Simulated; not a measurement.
# AlFH5NOSi: molecular dynamics, part 2 of 2

Purpose: to follow the molecule's vibrations and see whether its bonds hold. The start is relaxed first. Runs: 166 steps of 0.5 fs under a Langevin thermostat at 2000 K; 166 steps of 0.5 fs at constant energy, with velocities drawn for 400 K; 166 steps of 0.5 fs under a Langevin thermostat at 2000 K.

RKS PBE0-D4/6-31G. The steps go on from the part before.

### Step 8. More of the same log: dynamics from the last frame of an earlier run

Output, continued (excerpt; [...] marks lines left out):

```text
md step    82: t =    41.00 fs  T =  1071.3 K  F+E_penalty+E_count = -20797.47133801 eV  E_kin = 1.107818 eV  conserved = -20796.36351954 eV  (30 SCF iters, 3 dispersion substeps)
[...]
md step   103: t =    51.50 fs  T =   799.3 K  F+E_penalty+E_count = -20797.18039165 eV  E_kin = 0.826581 eV  conserved = -20796.35381035 eV  (31 SCF iters, 3 dispersion substeps)
[...]
md step   124: t =    62.00 fs  T =   684.7 K  F+E_penalty+E_count = -20797.05345641 eV  E_kin = 0.708078 eV  conserved = -20796.34537794 eV  (31 SCF iters, 3 dispersion substeps)
[...]
md step   145: t =    72.50 fs  T =   934.9 K  F+E_penalty+E_count = -20797.32990526 eV  E_kin = 0.966786 eV  conserved = -20796.36311880 eV  (31 SCF iters, 3 dispersion substeps)
[...]
Atom 0 at    -0.062119     0.071786     0.252874 Å, force    -2.104193    -1.120567     1.195175 eV/Å
Atom 1 at     0.231464     0.127062     2.021836 Å, force     1.916712     1.117177     1.434255 eV/Å
Atom 2 at    -0.238911    -0.303708     2.838309 Å, force     0.254247     0.405882    -1.253684 eV/Å
Atom 3 at     1.082537     0.693199     2.379346 Å, force    -1.975286    -1.355750    -0.856251 eV/Å
Atom 4 at     1.073099     0.706363    -0.772205 Å, force     0.990039     0.586809    -0.841336 eV/Å
Atom 5 at    -1.517487    -0.618925    -0.388078 Å, force     0.580664    -0.249408    -0.657942 eV/Å
Atom 6 at    -2.736527    -1.534844    -1.196497 Å, force    -0.303501    -0.521270     1.420415 eV/Å
Atom 7 at    -4.013377    -0.910538    -0.636609 Å, force     0.150476    -0.301213    -0.288841 eV/Å
Atom 8 at    -2.877259    -1.551472    -2.722289 Å, force     0.489519     0.173240     0.412096 eV/Å
Atom 9 at    -2.653860    -3.054167    -0.675996 Å, force     0.001322     1.265100    -0.563887 eV/Å
Dipole moment:    -0.092544    -0.140351     0.346885 e Å
```

Wall time 11 min (1 thread of Arm Neoverse V1, shared host); peak memory 0.14 GiB.

### Step 9. What the atoms did

One step in 12; energies are changes from step 0:

```csv
time (fs),T (K),potential energy change (meV/atom),total energy change (meV/atom)
0.0,400,0.0,0.00
6.0,1034,-66.7,-1.20
12.0,1254,-89.4,-1.07
18.0,582,-19.1,-0.24
24.0,726,-33.4,0.33
30.0,1083,-71.1,-0.48
36.0,972,-59.9,-0.78
42.0,791,-40.7,-0.29
48.0,568,-17.3,0.08
54.0,1106,-74.5,-1.48
60.0,1182,-82.5,-1.60
66.0,616,-22.4,0.02
72.0,753,-37.3,-0.85
78.0,1222,-86.1,-1.13
83.0,1259,-89.8,-0.97
```

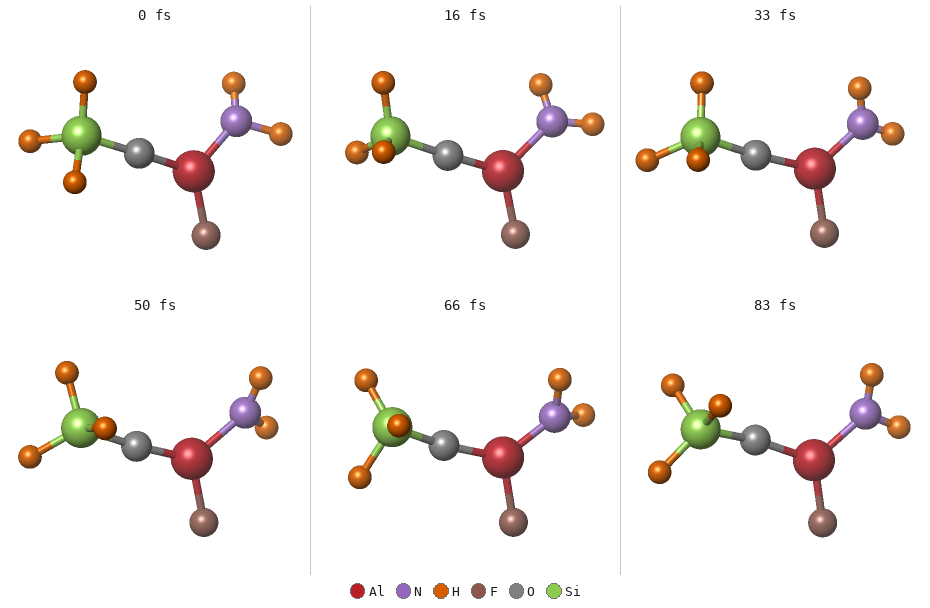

The system at six times, viewed from a chosen angle. Sticks join atoms within a bonding distance in each frame.

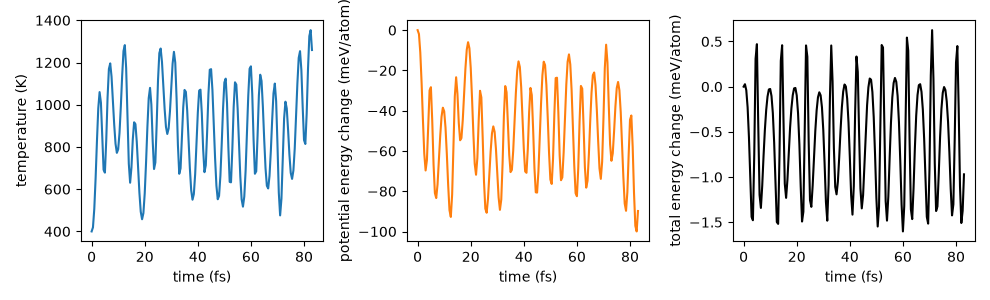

Traces against time; each panel has its own scale.

### Step 10. Frames from the trajectory

Extended XYZ, with forces in eV/Å:

```xyz
10
time_fs=10.5 T=867 dE=-0.4835
Al   -0.052    0.025    0.197   -0.290    0.100    1.934
N     0.075    0.231    2.035    2.010    0.665    0.853
H    -0.778    0.417    2.668    2.476   -0.553   -1.161
H     1.141    0.347    2.476   -4.391   -0.223   -1.174
F     1.161    0.728   -0.756    0.171   -0.082   -0.212
O    -1.377   -0.783   -0.466   -0.428   -0.353    0.019
Si   -2.787   -1.493   -1.116   -0.387    0.391    0.682
H    -3.862   -2.114   -0.102    1.057    0.614   -0.606
H    -3.419   -0.323   -1.838   -0.214   -0.354   -0.077
H    -2.368   -2.594   -2.020   -0.004   -0.205   -0.258
10
time_fs=21.0 T=893 dE=-0.5161
Al   -0.068    0.031    0.239    0.763    0.365    0.515
N     0.155    0.248    2.013   -0.679   -0.242    3.148
H    -0.717    0.106    2.635    1.827    0.232   -1.446
H     0.969    0.411    2.709   -1.730   -0.263   -2.377
F     1.145    0.718   -0.756   -0.162   -0.181    0.026
O    -1.389   -0.734   -0.490   -0.524   -1.082    0.007
Si   -2.784   -1.515   -1.147   -0.484    0.249    0.918
H    -3.849   -1.968   -0.070    0.707    0.712   -0.376
H    -3.279   -0.263   -1.896   -0.255   -1.025   -0.245
H    -2.688   -2.963   -1.764    0.538    1.234   -0.171
10
time_fs=31.0 T=1251 dE=-0.8923
Al   -0.064    0.047    0.293   -1.082   -0.577   -2.990
N     0.174    0.239    1.987   -1.237   -1.085    2.110
H    -0.561   -0.219    2.598    1.717    1.133   -0.539
H     1.010    0.598    2.439   -0.582   -0.157    0.138
F     1.124    0.700   -0.756   -0.086   -0.061    0.154
O    -1.420   -0.740   -0.506    1.578    0.719    0.763
Si   -2.780   -1.509   -1.151    0.823    0.466   -1.301
H    -3.633   -1.495   -0.008   -1.312   -0.548    1.068
H    -3.462   -0.781   -2.281    0.061    0.360    0.113
H    -2.485   -2.803   -1.862    0.121   -0.250    0.485
10
time_fs=41.5 T=960 dE=-0.5902
Al   -0.092    0.045    0.263   -0.385   -0.413    0.631
N     0.177    0.203    2.022   -2.402   -2.108   -1.708
H    -0.109   -0.258    2.853   -0.892   -0.653    0.152
H     0.881    0.772    2.254    3.590    3.015    1.097
F     1.099    0.680   -0.749    0.411    0.344   -0.188
O    -1.384   -0.718   -0.492   -1.079    0.055   -0.824
Si   -2.773   -1.486   -1.164   -0.065    0.211    1.999
H    -3.809   -1.361    0.085    0.799   -0.480   -1.382
H    -3.515   -1.135   -2.425    0.213    0.776    0.017
H    -2.195   -2.788   -1.558   -0.190   -0.748    0.206
10
time_fs=52.0 T=635 dE=-0.2381
Al   -0.129    0.030    0.243    1.256    0.265    2.006
N     0.220    0.188    2.054   -3.175   -2.757   -7.141
H     0.010   -0.337    2.787   -1.413   -2.930    3.731
H     0.731    0.907    2.229    4.390    5.852    1.853
F     1.092    0.677   -0.750    0.033    0.194   -0.036
O    -1.405   -0.687   -0.519   -1.035    0.158   -0.187
Si   -2.741   -1.475   -1.147   -0.657   -1.648    0.239
H    -4.004   -1.605   -0.274    0.413    0.615   -0.042
H    -3.252   -0.865   -2.476    0.560   -0.474    0.489
H    -2.257   -2.962   -0.977   -0.372    0.724   -0.912
10
time_fs=62.0 T=685 dE=-0.2905
Al   -0.127    0.024    0.279    0.536    0.502   -1.122
N     0.257    0.192    1.994   -1.859   -1.982   -5.992
H    -0.060   -0.413    2.613   -2.071   -3.851    3.595
H     0.656    0.871    2.438    3.475    5.484    2.761
F     1.088    0.683   -0.754   -0.384   -0.117    0.186
O    -1.466   -0.643   -0.545    1.995    0.739    2.353
Si   -2.728   -1.505   -1.125   -0.514   -0.763   -1.607
H    -4.020   -1.377   -0.474   -0.832    0.438    0.658
H    -2.717   -0.852   -2.456   -0.638   -0.420   -0.683
H    -2.529   -2.997   -1.108    0.293   -0.030   -0.149
10
time_fs=72.5 T=935 dE=-0.5669
Al   -0.101    0.039    0.278    0.786    0.770   -0.600
N     0.258    0.172    1.979    0.273    0.757   -1.672
H    -0.187   -0.464    2.537   -1.216   -1.690    2.367
H     0.804    0.848    2.441    0.706    0.587    0.513
F     1.069    0.687   -0.751    0.405    0.265   -0.394
O    -1.454   -0.576   -0.461   -1.850   -2.157   -0.501
Si   -2.745   -1.550   -1.148   -0.021    3.231   -0.243
H    -4.059   -0.841   -0.511    1.135   -1.221   -0.613
H    -2.662   -1.294   -2.643   -0.298    0.378    0.148
H    -2.609   -3.000   -1.297    0.081   -0.921    0.994
10
time_fs=83.0 T=1259 dE=-0.8980
Al   -0.062    0.072    0.253   -2.104   -1.121    1.195
N     0.232    0.127    2.022    1.917    1.117    1.434
H    -0.239   -0.304    2.838    0.254    0.406   -1.254
H     1.083    0.693    2.379   -1.975   -1.356   -0.856
F     1.073    0.706   -0.772    0.990    0.587   -0.841
O    -1.518   -0.619   -0.388    0.581   -0.249   -0.658
Si   -2.736   -1.535   -1.196   -0.303   -0.521    1.420
H    -4.013   -0.910   -0.637    0.150   -0.301   -0.289
H    -2.877   -1.552   -2.722    0.489    0.173    0.412
H    -2.654   -3.054   -0.676    0.001    1.265   -0.564
```

Reading of run 2. The temperature starts at 400 K and averages 884 K in the second half, where it ranges from 476 to 1353 K; the start was no minimum (force components up to 4.5 eV/Å), and the potential energy that it sheds (51 meV/atom) turns into motion, which in so few atoms is no thermal temperature. The total energy strays from its start by at most 1.60 meV/atom, 1.8 % of the mean kinetic energy, so a step of 0.5 fs is short enough over this time. The bonding pattern survives the run.

### Step 11. Run 3

166 steps of 0.5 fs under a Langevin thermostat at 2000 K, starting from the last frame of an earlier run, with new velocities.

File input.yaml:

```yaml
crystal:
  periodic: [false, false, false]
  atoms:
    - { symbol: Al, position_ang: [-0.062119, 0.071786, 0.252874] }
    - { symbol: "N", position_ang: [0.231464, 0.127062, 2.021836] }
    - { symbol: H, position_ang: [-0.238911, -0.303708, 2.838309] }
    - { symbol: H, position_ang: [1.082537, 0.693199, 2.379346] }
    - { symbol: F, position_ang: [1.073099, 0.706363, -0.772205] }
    - { symbol: O, position_ang: [-1.517487, -0.618925, -0.388078] }
    - { symbol: Si, position_ang: [-2.736527, -1.534844, -1.196497] }
    - { symbol: H, position_ang: [-4.013377, -0.910538, -0.636609] }
    - { symbol: H, position_ang: [-2.877259, -1.551472, -2.722289] }
    - { symbol: H, position_ang: [-2.65386, -3.054167, -0.675996] }
basis:
  gaussian: { orbitals: "6-31G" }
hamiltonian:
  xc: pbe0
  dispersion: d4
md:
  timestep: 0.5
  n_steps: 166
  ensemble: nvt_langevin
  temperature: 2000.0
  initial_velocities: maxwell_boltzmann
  seed: 910764
  friction: 0.001
```

Run with:

```bash
$ dft run input.yaml --threads 1 --pin off --max-ram 2048MiB --backend cpu --events-out ev --progress --plain --runs-dir out
```

What it wrote (excerpt; [...] marks lines left out):

```text
Warning: RAYON_NUM_THREADS=1 ignored (pool sized by the plan → 1); use --threads N
[...]
[... 1 set-up line as earlier in the session ...]
[...]
794 factors; integrals over basis functions are off by at most 1.8e-4 eV
[...]
mean field -20797.50185484 eV, -764.2940961124 hartree, gradient 4.4e-5 eV, S^2 0.000000; 0 other end points of the search recorded, 0 dependent functions left out
[...]
reference -20797.50189315 eV, -764.2940975202 hartree; 28, 28 occupied and 35, 35 virtual orbitals, 794 factors
md step     0: t =     0.00 fs  T =  1800.0 K  F+E_penalty+E_count = -20797.66098016 eV  E_kin = 2.326680 eV  (24 SCF iters)
[...]
md step    20: t =    10.00 fs  T =  1344.6 K  F+E_penalty+E_count = -20797.00338801 eV  E_kin = 1.738000 eV  (31 SCF iters, 3 dispersion substeps)
[...]
md step    40: t =    20.00 fs  T =  1366.5 K  F+E_penalty+E_count = -20797.05552210 eV  E_kin = 1.766383 eV  (32 SCF iters, 3 dispersion substeps)
[...]
md step    60: t =    30.00 fs  T =  1304.4 K  F+E_penalty+E_count = -20797.06273091 eV  E_kin = 1.686119 eV  (31 SCF iters, 3 dispersion substeps)
[...]
md step    80: t =    40.00 fs  T =   979.1 K  F+E_penalty+E_count = -20796.56884639 eV  E_kin = 1.265543 eV  (30 SCF iters, 3 dispersion substeps)
md step    81: t =    40.50 fs  T =   950.5 K  F+E_penalty+E_count = -20796.51745325 eV  E_kin = 1.228568 eV  (31 SCF iters, 3 dispersion substeps)
md step    82: t =    41.00 fs  T =   966.7 K  F+E_penalty+E_count = -20796.54263637 eV  E_kin = 1.249543 eV  (31 SCF iters, 3 dispersion substeps)
```

### Step 12. More of the same log: dynamics from the last frame of an earlier run

The log, continued (excerpt; [...] marks lines left out):

```text
md step    83: t =    41.50 fs  T =  1026.6 K  F+E_penalty+E_count = -20796.62784141 eV  E_kin = 1.327046 eV  (31 SCF iters, 3 dispersion substeps)
[...]
md step   104: t =    52.00 fs  T =  1176.5 K  F+E_penalty+E_count = -20796.86208812 eV  E_kin = 1.520782 eV  (27 SCF iters, 3 dispersion substeps)
[...]
md step   125: t =    62.50 fs  T =  1254.5 K  F+E_penalty+E_count = -20796.99779419 eV  E_kin = 1.621529 eV  (31 SCF iters, 3 dispersion substeps)
[...]
md step   146: t =    73.00 fs  T =  1016.8 K  F+E_penalty+E_count = -20796.69817312 eV  E_kin = 1.314304 eV  (31 SCF iters, 3 dispersion substeps)
[...]
md step   165: t =    82.50 fs  T =  1231.3 K  F+E_penalty+E_count = -20796.87366852 eV  E_kin = 1.591619 eV  (32 SCF iters, 3 dispersion substeps)
[...]
Atom 0 at    -0.099391     0.207140     0.202951 Å, force    -1.383255    -2.911538    -0.799653 eV/Å
Atom 1 at    -0.013441    -0.608186     1.844454 Å, force     1.881329     0.782611     0.965441 eV/Å
Atom 2 at    -0.482423    -1.513404     2.033603 Å, force     0.613970     1.085372    -0.055114 eV/Å
Atom 3 at     0.738261    -0.322906     2.591769 Å, force    -2.341132    -0.924638    -1.925316 eV/Å
Atom 4 at     0.786951     1.575041    -0.268241 Å, force    -0.085338     0.057681     0.077719 eV/Å
Atom 5 at    -1.051889    -0.828972    -1.043027 Å, force     0.573317     1.370639     2.575290 eV/Å
Atom 6 at    -2.581533    -1.679687    -1.173422 Å, force     0.904339     2.749191    -1.844028 eV/Å
Atom 7 at    -2.879357    -1.110921    -2.601954 Å, force    -0.573123    -0.593073     0.905050 eV/Å
Atom 8 at    -2.438708    -3.072523    -1.195385 Å, force     0.548467    -2.266443    -0.180377 eV/Å
Atom 9 at    -3.659217    -1.557953    -0.148369 Å, force    -0.138574     0.650197     0.280988 eV/Å
Dipole moment:    -0.208722    -0.308836     0.589853 e Å
```

It took 10 min on 1 thread of Arm Neoverse V1, shared host; peak memory 0.14 GiB.

### Step 13. Frames and traces

One step in 7; energies are changes from step 0:

```csv
time (fs),T (K),potential energy change (meV/atom)
0.0,1800,0.0
3.5,1592,26.3
7.0,1226,80.8
10.5,1320,70.2
14.0,1325,73.2
17.5,1200,90.5
21.0,1191,80.3
24.5,1314,68.4
28.0,1143,86.8
31.5,1326,63.7
35.0,1188,76.3
38.5,1129,94.7
42.0,1089,95.7
45.5,1130,92.7
49.0,1277,68.9
52.5,1143,85.7
56.0,1221,72.8
59.5,1383,49.1
63.0,1212,66.7
66.5,1046,95.0
70.0,1260,65.5
73.5,1009,94.7
77.0,1108,84.6
80.5,1297,70.7
83.0,1285,76.4
```

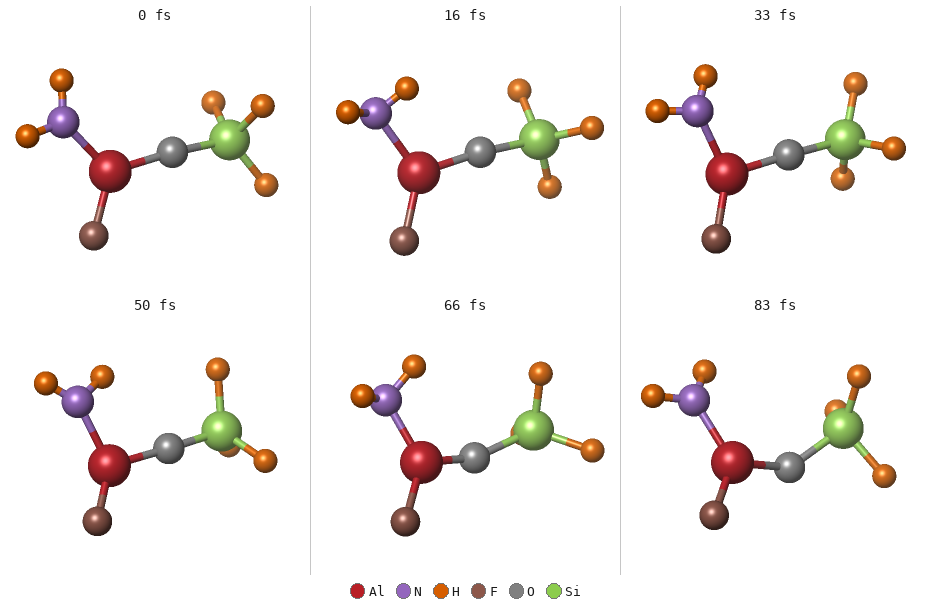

The system at six times, viewed from a chosen angle. Sticks join atoms within a bonding distance in each frame.

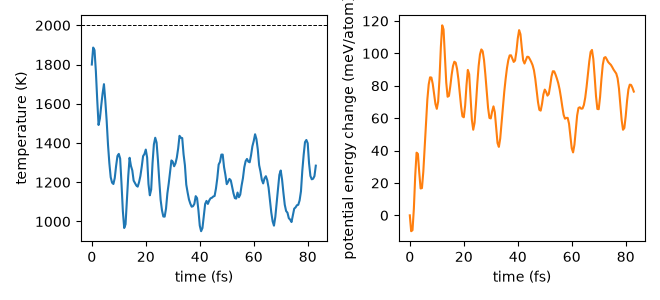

Time series of the run, each on its own scale. The dashed line is the set temperature.

### Step 14. Snapshots as a file

Positions (Å) and forces (eV/Å):

```xyz
10
time_fs=10.5 T=1320 dE=0.7020
Al   -0.037    0.054    0.233    1.523    0.761    0.866
N     0.187   -0.034    2.101   -3.329   -0.128   -1.920
H    -0.851   -0.125    2.375    1.978   -0.265    0.214
H     0.571    0.724    2.619    0.812    0.522    0.536
F     1.087    0.916   -0.789   -0.655   -0.620    0.583
O    -1.446   -0.642   -0.350   -2.310   -0.968   -1.907
Si   -2.755   -1.542   -1.200    2.373   -0.816   -0.110
H    -4.117   -0.988   -1.216   -0.346    0.626    0.442
H    -2.605   -1.980   -2.769    0.368    0.734    1.526
H    -2.633   -2.835   -0.411   -0.416    0.153   -0.230
10
time_fs=21.0 T=1191 dE=0.8029
Al    0.029    0.034    0.226   -1.308    0.219   -0.052
N     0.043   -0.134    2.087   -4.533   -2.767   -4.986
H    -0.965   -0.328    2.360    1.795   -0.101   -0.264
H     0.433    0.431    2.703    2.851    3.145    3.653
F     1.072    1.091   -0.771   -1.011   -1.342    1.125
O    -1.475   -0.696   -0.407    2.336    1.873    1.414
Si   -2.702   -1.542   -1.170   -0.329    0.905   -0.227
H    -4.069   -0.861   -1.467    0.826   -0.054    0.127
H    -1.922   -1.855   -2.354   -0.226   -0.734   -1.276
H    -2.991   -2.650   -0.291   -0.401   -1.144    0.486
10
time_fs=31.0 T=1296 dE=0.6728
Al    0.074    0.022    0.217   -2.148    0.577   -0.726
N    -0.117   -0.191    1.980   -3.214   -2.092   -2.034
H    -0.749   -0.833    2.510    0.187    0.865   -1.601
H     0.572   -0.030    2.568    4.475    1.623    3.674
F     1.014    1.197   -0.716   -0.597   -1.290    1.042
O    -1.411   -0.652   -0.414    0.954    0.281    0.409
Si   -2.641   -1.550   -1.147    0.396   -0.516   -0.320
H    -3.743   -0.648   -1.592   -0.080    0.163   -0.219
H    -1.787   -2.122   -2.290   -0.857   -0.266    0.057
H    -3.427   -2.663   -0.343    0.883    0.655   -0.282
10
time_fs=41.5 T=1027 dE=1.0331
Al    0.056    0.036    0.178    0.722    1.887    0.698
N    -0.164   -0.262    1.914   -1.428    0.191   -2.672
H    -0.728   -1.079    1.975   -0.858   -0.563    0.713
H     0.625   -0.321    2.411    3.498   -0.030    3.517
F     0.915    1.258   -0.606    0.515    0.057   -0.111
O    -1.302   -0.605   -0.423   -3.181   -3.143   -2.514
Si   -2.572   -1.557   -1.135    0.254   -0.074   -0.957
H    -3.376   -0.495   -1.806   -0.355   -0.048   -0.047
H    -2.329   -2.696   -2.256    0.570    1.195    0.831
H    -3.418   -2.463   -0.262    0.263    0.528    0.542
10
time_fs=52.0 T=1177 dE=0.7989
Al    0.035    0.092    0.156   -2.239   -1.785    1.534
N    -0.100   -0.378    1.862    2.200    1.218    0.859
H    -0.810   -1.013    1.894   -2.942   -2.363   -0.222
H     0.228   -0.394    2.823    0.880    0.959   -0.721
F     0.851    1.330   -0.501    1.426    1.725   -1.094
O    -1.310   -0.710   -0.545    4.323    2.032    0.739
Si   -2.523   -1.554   -1.141   -2.893    0.913   -0.543
H    -3.240   -0.507   -2.049   -0.200   -0.883    0.430
H    -2.211   -2.710   -1.915    0.420   -1.359   -0.872
H    -3.135   -1.917    0.169   -0.974   -0.456   -0.110
10
time_fs=62.0 T=1287 dE=0.6165
Al   -0.036    0.112    0.187    1.907    1.568    0.115
N    -0.071   -0.544    1.847    4.542    4.571    1.046
H    -0.907   -0.965    1.908   -3.738   -2.449    1.328
H     0.247    0.058    2.672   -0.750   -1.867   -1.483
F     0.863    1.466   -0.457   -0.522   -0.959    0.510
O    -1.145   -0.756   -0.647   -1.873   -0.566   -2.011
Si   -2.554   -1.567   -1.167    0.561   -0.737    1.196
H    -3.516   -0.954   -2.159    0.373    0.197   -0.013
H    -1.993   -2.913   -1.724   -0.685    0.625    0.344
H    -3.319   -1.620    0.214    0.187   -0.384   -1.030
10
time_fs=72.5 T=1045 dE=0.9770
Al   -0.069    0.166    0.217    0.162   -0.324   -1.102
N    -0.043   -0.643    1.826    2.754    5.053    2.033
H    -0.733   -1.115    2.318   -1.775   -1.796    0.339
H     0.337    0.057    2.614   -0.401   -2.082   -2.094
F     0.856    1.565   -0.390   -0.970   -1.524    0.906
O    -1.044   -0.808   -0.842   -1.929    0.321   -0.155
Si   -2.589   -1.607   -1.166    2.047   -2.271   -0.232
H    -3.428   -1.222   -2.307    0.164    0.756   -0.803
H    -2.141   -3.138   -1.481   -0.451    1.490    0.335
H    -3.705   -1.743   -0.169    0.399    0.377    0.774
10
time_fs=83.0 T=1285 dE=0.7640
Al   -0.099    0.207    0.203   -1.383   -2.912   -0.800
N    -0.013   -0.608    1.845    1.881    0.783    0.965
H    -0.482   -1.513    2.034    0.614    1.085   -0.055
H     0.738   -0.323    2.592   -2.341   -0.925   -1.925
F     0.787    1.575   -0.268   -0.085    0.058    0.078
O    -1.052   -0.829   -1.043    0.573    1.371    2.575
Si   -2.582   -1.680   -1.173    0.904    2.749   -1.844
H    -2.879   -1.111   -2.602   -0.573   -0.593    0.905
H    -2.439   -3.072   -1.195    0.548   -2.266   -0.180
H    -3.659   -1.558   -0.148   -0.139    0.650    0.281
```

Reading of run 3. Against a set 2000 K the second half averages 1194 K with a spread of 115 K; 78 meV/atom has gone into potential energy, and a thermostat that acts over some 1000 fs has not made it up in 83 fs. The bonds all hold.

### Step 15. Outcome

The summary covers parts 1 to 2.

| quantity | value |
| --- | --- |
| relaxation of the start | 10 moves, 0.881 eV lower |
| run 1: length | 166 steps of 0.5 fs |
| run 1: temperature, first and last step | 1800 and 880 K |
| run 1: temperature, second half | mean 1081 K, from 665 to 1541 K |
| run 1: potential energy, second half | +118 meV/atom from this run's first step |
| run 1: bonds formed or broken | 0 |
| run 2: length | 166 steps of 0.5 fs |
| run 2: temperature, first and last step | 400 and 1259 K |
| run 2: temperature, second half | mean 884 K, from 476 to 1353 K |
| run 2: potential energy, second half | -51 meV/atom from this run's first step |
| run 2: largest change of the total energy | 1.60 meV/atom |
| run 2: bonds formed or broken | 0 |
| run 3: length | 166 steps of 0.5 fs |
| run 3: temperature, first and last step | 1800 and 1285 K |
| run 3: temperature, second half | mean 1194 K, from 979 to 1445 K |
| run 3: potential energy, second half | +78 meV/atom from this run's first step |
| run 3: bonds formed or broken | 0 |

In words: Mean temperatures of the second halves: 1081 K, 884 K, 1194 K. No bond formed or broke in any run. Averages from a run of 83 fs with 10 atoms are rough. The nuclei move classically, without zero-point motion, which matters most for hydrogen. In so small a basis the energies are only a sketch.
